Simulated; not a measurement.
# What a change does: single-point calculation on C₃H₃F₃

System: C₃H₃F₃.
Method of the first run: RKS PBE0-D4/def2-TZVPP.

The geometry comes from this level: PBE0-D4/def2-TZVP. Text and figures count atoms from 1; the logs count them from 0 in places.

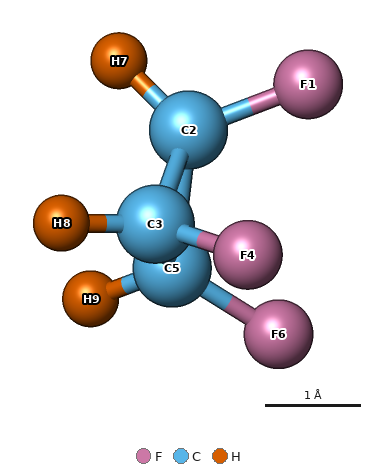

The structure (ball-and-stick view, seen at an oblique angle; atoms are numbered from 1 in the order of the input).

Input, the first run:
```yaml
crystal:
  periodic: [false, false, false]
  atoms:
    - {symbol: F, position_ang: [-1.302863, -1.371839, -0.175051]}
    - {symbol: C, position_ang: [-0.547520, -0.336392, -0.591544]}
    - {symbol: C, position_ang: [0.829008, -0.218268, 0.001108]}
    - {symbol: F, position_ang: [1.188491, -1.157887, 0.897809]}
    - {symbol: C, position_ang: [-0.253190, 0.738681, 0.417208]}
    - {symbol: F, position_ang: [-0.770015, 0.574022, 1.650879]}
    - {symbol: H, position_ang: [-0.717170, -0.076129, -1.631074]}
    - {symbol: H, position_ang: [1.656945, 0.127384, -0.608976]}
    - {symbol: H, position_ang: [-0.209687, 1.777929, 0.108642]}
basis:
  gaussian: {orbitals: def2-TZVPP}
hamiltonian: {xc: pbe0, dispersion: d4}
output: {orbitals: {seedname: orbitals}}
```

Launched with:
```bash
dft run in.yaml --threads 4 --pin off --events-out ev --progress --plain --max-ram 10444MiB
```

Hardware: 4 threads of Intel Xeon, 15 GiB of memory available, shared host.

Output (the first run):
```
Functional definition: PBE0
  parameter a = 0.25
  parameter kappa = 0.804
  parameter beta = 0.06672455060314922
  exchange = (1 - a)*pbe_x(kappa = kappa, mu = beta*pi^2/3) + a*exact_x
  correlation = pbe_c(beta = beta)
1185 factors; their error is unknown
mean field evaluation 1: about -11298.8192 eV, gradient 3.9e1 eV
mean field evaluation 2: about -11299.4104 eV, gradient 3.5e1 eV
mean field evaluation 4: about -11301.7904 eV, gradient 7.4e-1 eV
mean field evaluation 8: about -11301.7995 eV, gradient 6.4e-2 eV
mean field evaluation 16: about -11301.7995 eV, gradient 5.6e-5 eV
mean field -11301.79948853 eV, -415.3334705687 hartree, gradient 5.6e-5 eV, S^2 0.000000; 0 other end points of the search recorded, 0 dependent functions left out
reference -11301.79951127 eV, -415.3334714042 hartree; 24, 24 occupied and 204, 204 virtual orbitals, 1185 factors
Total energy: -11301.92073252 eV, -415.3379262031 hartree
```

The input of the second run differs as follows (lines with − go, lines with + come):
```diff
-hamiltonian: {xc: pbe0, dispersion: d4}
+hamiltonian: {xc: {name: wB97X-V}}
```

How does the second run compare with the first run?

The total energies belong to different models, so their difference says nothing on which is more stable or more accurate. The HOMO goes from −8.44 to −10.88 eV. The LUMO goes from 0.10 to 2.35 eV.

Output (the second run):
```
Functional definition: wB97X-V
  parameter omega = 0.3/bohr
  parameter cx = 0.167
  parameter cx1 = 0.603
  parameter cx2 = 1.194
  parameter css0 = 0.556
  parameter css1 = -0.257
  parameter cos0 = 1.219
  parameter cos1 = -1.850
  parameter b = 6.0
  parameter c = 0.01
  exchange = spin_sum(e_x_unif_sr(omega)*poly(b97_u_x, 1 - cx, cx1, cx2)) + cx*exact_x_sr(omega) + exact_x_lr(omega)
  correlation = spin_sum(e_c_pw_same_spin*poly(b97_u_same, css0, css1))
      + integral(e_c_pw_opposite_spin*poly(b97_u_opposite, cos0, cos1)) + vv10(b, c)
1185 factors; their error is unknown
261 factors; integrals over basis functions are off by at most 6.9e-6 eV
mean field evaluation 1: about -11307.7972 eV, gradient 3.3e1 eV
mean field evaluation 2: about -11308.8624 eV, gradient 2.7e1 eV
mean field evaluation 4: about -11309.7048 eV, gradient 1.6e0 eV
mean field evaluation 8: about -11309.7064 eV, gradient 9.7e-2 eV
mean field evaluation 16: about -11309.7064 eV, gradient 5.2e-5 eV
mean field -11309.70640861 eV, -415.6240445222 hartree, gradient 5.2e-5 eV, S^2 0.000000; 0 other end points of the search recorded, 0 dependent functions left out
reference -11309.70640712 eV, -415.6240444672 hartree; 24, 24 occupied and 204, 204 virtual orbitals, 1185 factors
Total energy: -11309.70640712 eV, -415.6240444672 hartree
```

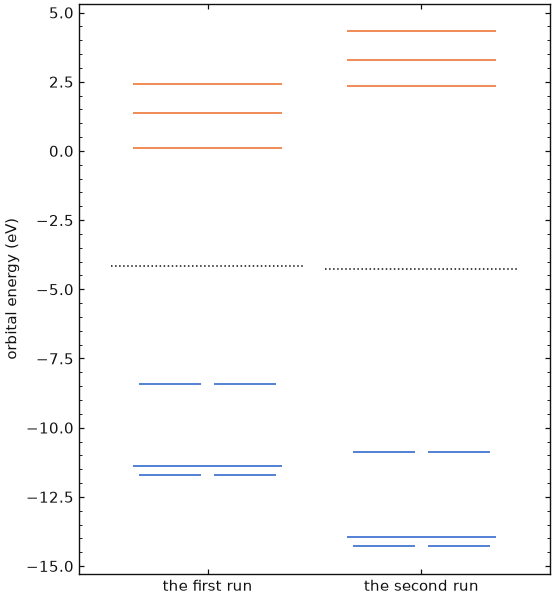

The five highest filled and three lowest empty orbital energies of the two runs; the dotted lines part filled from empty levels. The HOMO–LUMO gap is 8.53 eV in the first run and 13.23 eV in the second run.

The two runs side by side:

| quantity | the first run | the second run |
| --- | --- | --- |
| outcome | converged | converged |
| total energy (hartree) | −415.337926 | −415.624044 |
| HOMO (eV) | −8.44 | −10.88 |
| LUMO (eV) | 0.10 | 2.35 |
| basis functions | 228 | 228 |
| wall time (shared host) | 1.9 s | 4.3 s |
